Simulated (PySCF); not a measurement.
# C2H13NOSi3: what the fields show

The calculation's input:

```
{"job": {"kind": "nmr", "xc": "PBE0", "basis": "pcSseg-1"}, "charge": 0, "multiplicity": 1}
C     -2.064382     1.227888    -0.078883
N     -1.113864     0.164507     0.143145
C     -1.392262    -1.035218    -0.606686
Si     0.360890     0.431205     1.002757
Si     1.184475    -1.599718     1.840310
O      1.590907     1.078698     0.062546
Si     2.036389     1.017423    -1.533535
H     -3.091963     0.901465     0.168501
H     -2.071703     1.571752    -1.131885
H     -1.830405     2.096615     0.554041
H     -2.390057    -1.441773    -0.356082
H     -0.652683    -1.820692    -0.388202
H     -1.372563    -0.861952    -1.700732
H      0.081139     1.447975     2.055377
H      2.327173    -1.341940     2.770346
H      0.127250    -2.360404     2.577937
H      1.685829    -2.459098     0.720452
H      3.411655     1.575179    -1.663770
H      2.026922    -0.394291    -2.031813
H      1.097601     1.819353    -2.377431
```

Command:

```sh
OMP_NUM_THREADS=1 python probes_run.py task.json out
```

Geometry: PBE0-D3(BJ)/def2-SVP.

All numbers below come from PySCF 2.14.0, PBE0/pcSseg-1, SCF density, gas phase, non-relativistic.

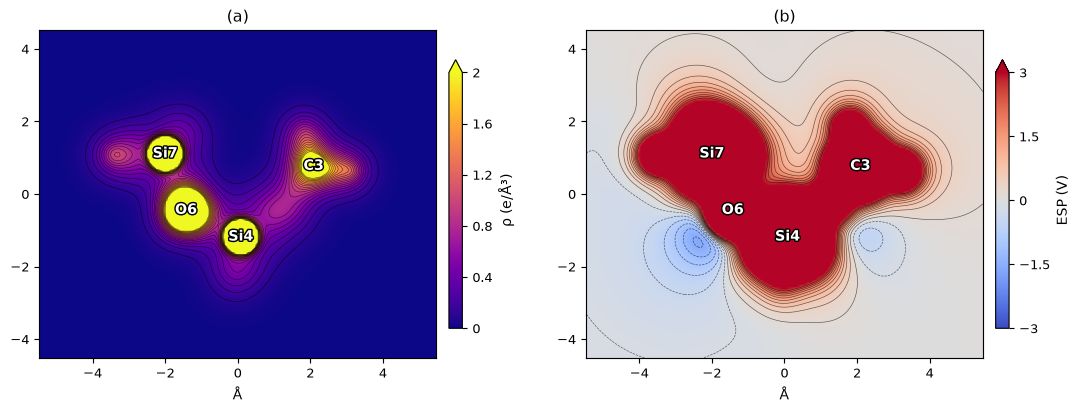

Figure 1. (a) electron density; (b) electrostatic potential on the plane of atoms Si4, O6 and Si7.

Question: Interpret the plot.

Answer: The section cuts through C, Si and O sites.
Si–O (1.66 Å): ρ is about 1.1 e/Å³ halfway.
In this plane, outside the dense part of the molecule, the potential is most negative (−1.6 V) near O6.

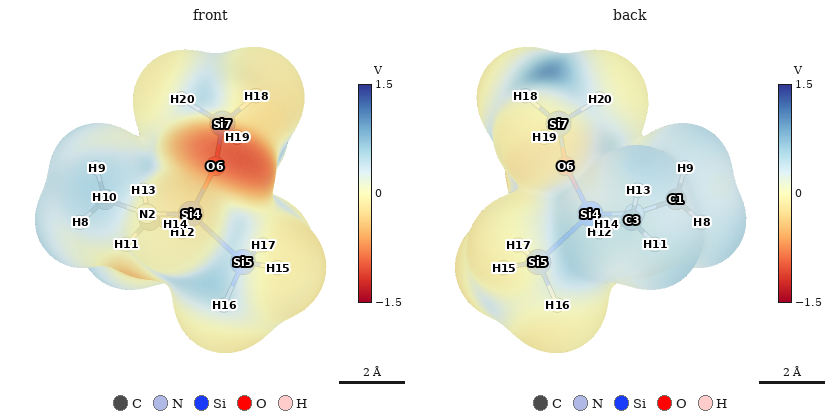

Figure 2. The molecular electrostatic potential painted on the density surface at 0.001 e/bohr³, seen from the front and from behind; red is negative and blue positive.

Question: Which sites attract a positive test charge, and which a negative one?

Answer: A positive charge is drawn to the negative regions and a negative charge to the positive ones. The most negative region (about −1.0 V) lies over O6, the most positive (about +0.9 V) over Si7. O6 is a likely acceptor of a hydrogen bond.

Question: How polar is the molecule by this calculation?

Answer: Its dipole moment is 1.81 D.

Cost: the PBE0/pcSseg-1 NMR shielding run behind this (20 atoms in its input) took 81 s (wall time) on one thread of Arm Neoverse N1, with a peak memory of 0.97 GiB. The host was shared, so the time is rough.
